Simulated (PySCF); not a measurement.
Run report: Ga$_{3}$NH$_{6}$ (charge −1), EPR calculation

- system: Ga$_{3}$NH$_{6}$, charge −1, multiplicity 2
- method: UKS B3LYP, IGLO-III on N, def2-TZVP-core on Ga, pcH-1 on H, non-relativistic, mean-field spin-orbit, GIAO (PySCF 2.14.0)

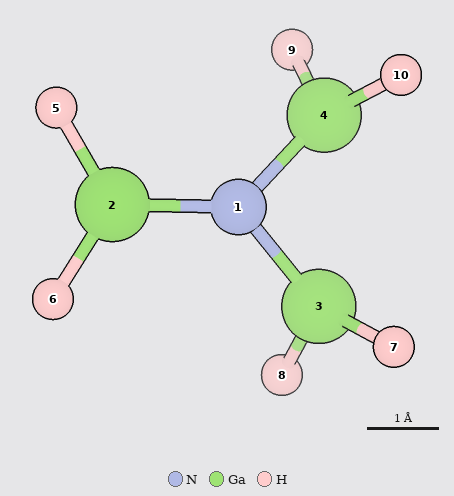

Fig. 1: The input geometry (ball-and-stick view, seen on its broad side; atoms are numbered from 1 in the order of the input). Sticks mark near contacts.

The input
```
{"job": {"kind": "epr"}, "charge": -1, "multiplicity": 2}
N      0.181097    -0.263929     0.191269
Ga     1.643197    -0.899091    -0.637679
Ga    -0.141020     1.471551     0.908733
Ga    -1.664506    -0.477896    -0.223035
H      1.571932    -2.196138    -1.557238
H      3.067607    -0.220504    -0.431150
H     -0.431687     1.596585     2.470624
H      0.505029     2.726097     0.166263
H     -2.099304    -0.580794    -1.753224
H     -2.590767    -1.181430     0.866965
```

The first line tells a small driver script what to run in PySCF; the rest is the geometry in Å.

Run as:
```bash
OMP_NUM_THREADS=1 python <driver script> task.json out
```

Log
```
UKS, coarse grid
  cycle   1  E = -5832.84820266  |g| = 2.21e+00
  cycle   2  E = -5831.42835332  |g| = 2.24e+00
  cycle   3  E = -5832.35047322  |g| = 1.41e+00
  cycle   4  E = -5833.16164051  |g| = 3.17e-01
  cycle   5  E = -5833.16072896  |g| = 2.06e-01
  cycle   6  E = -5833.17751181  |g| = 1.63e-02
  cycle   7  E = -5833.17753540  |g| = 1.08e-02
  cycle   8  E = -5833.17755501  |g| = 2.52e-03
  cycle   9  E = -5833.17756018  |g| = 1.18e-03
  cycle  10  E = -5833.17755944  |g| = 6.59e-04
UKS, final grid
  cycle   1  E = -5833.17752128  |g| = 6.15e-04
  cycle   2  E = -5833.17752047  |g| = 1.45e-03
  cycle   3  E = -5833.17752141  |g| = 1.22e-04
  cycle   4  E = -5833.17752142  |g| = 9.03e-05
  cycle   5  E = -5833.17752142  |g| = 6.27e-06
E = -5833.17752142 Eh   <S^2> = 0.7513 (exact 0.7500)
g shifts (ppm)      1          2          3
  rmc          -106       -106       -106
  gc             -6         10         -4
  oz_so        1625       5144      21719
  total        1512       5049      21610
hyperfine (MHz)  atom isotope    a_iso     a_fc   dipolar eigenvalues
    0   14N      19.00      18.90     -3.60     -3.56      7.16
    1  69Ga     225.34     227.15    -18.50    -16.89     35.39
    2  69Ga     154.56     160.76    -74.56    -73.47    148.03
    3  69Ga     155.10     161.27    -74.12    -73.07    147.19
    4    1H       4.62       4.62     -0.91     -0.69      1.60
    5    1H       3.54       3.54     -0.91     -0.69      1.61
    6    1H      29.24      29.19     -4.20      0.26      3.94
    7    1H       2.47       2.43     -4.11     -0.09      4.20
    8    1H       3.16       3.12     -4.11     -0.09      4.19
    9    1H      28.87      28.82     -4.18      0.24      3.95
```

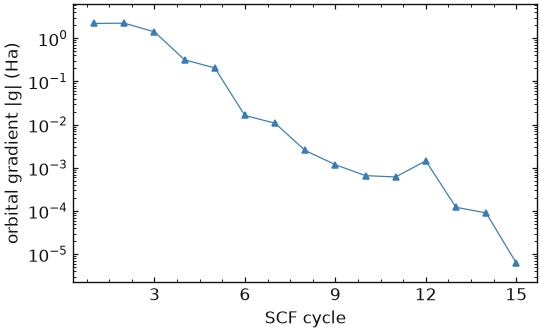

Fig. 2: Convergence of the self-consistent field: orbital gradient |g| against the SCF cycle. All cycles printed in the log are drawn one after another.

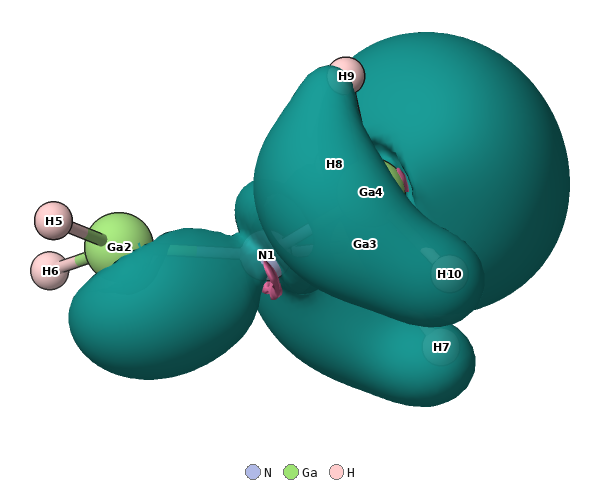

Fig. 3: Isosurfaces of the spin density at +0.006 (teal) and −0.006 e/Å³ (pink), seen from the side. The unpaired spin (1 electron) lies mostly on Ga3 (about 0.4), Ga4 (about 0.4), N1 (about 0.1) and Ga2 (about 0.1), in electrons by Hirshfeld's partition.

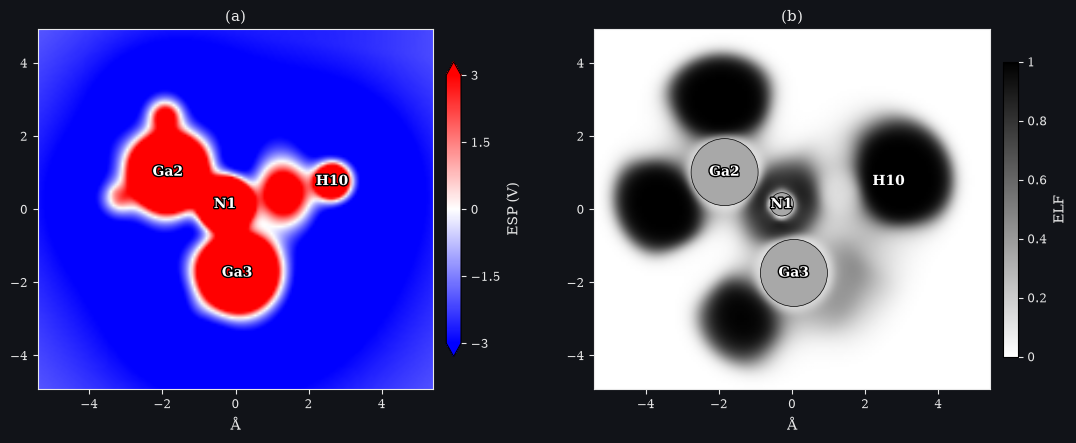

Fig. 4: (a) molecular electrostatic potential; (b) ELF on the plane of atoms Ga2, N1 and Ga3. Grey discs, where drawn, cover atomic cores. Atoms in the plane: N, Ga and H. Ga–N (1.80 Å): the ELF peaks at about 0.85 in the valence shell of N, 0.6 Å from its nucleus, and is about 0.30 at the midpoint. Ga–N (1.91 Å): the ELF peaks at about 0.85 in the valence shell of N, 0.6 Å from its nucleus, and is about 0.35 at the midpoint.

Key numbers

| quantity | value |
| --- | --- |
| outcome | converged |
| total energy | −5833.177521 hartree |
| ⟨S²⟩ | 0.751 |
| isotropic g | 2.0117 |
| hardware | 1 CPU thread, shared host |
| wall time | 6.4 min |
| peak memory | 1.5 GiB |

Hardware used: one thread of AMD EPYC 7R43. The machine was shared with other jobs.
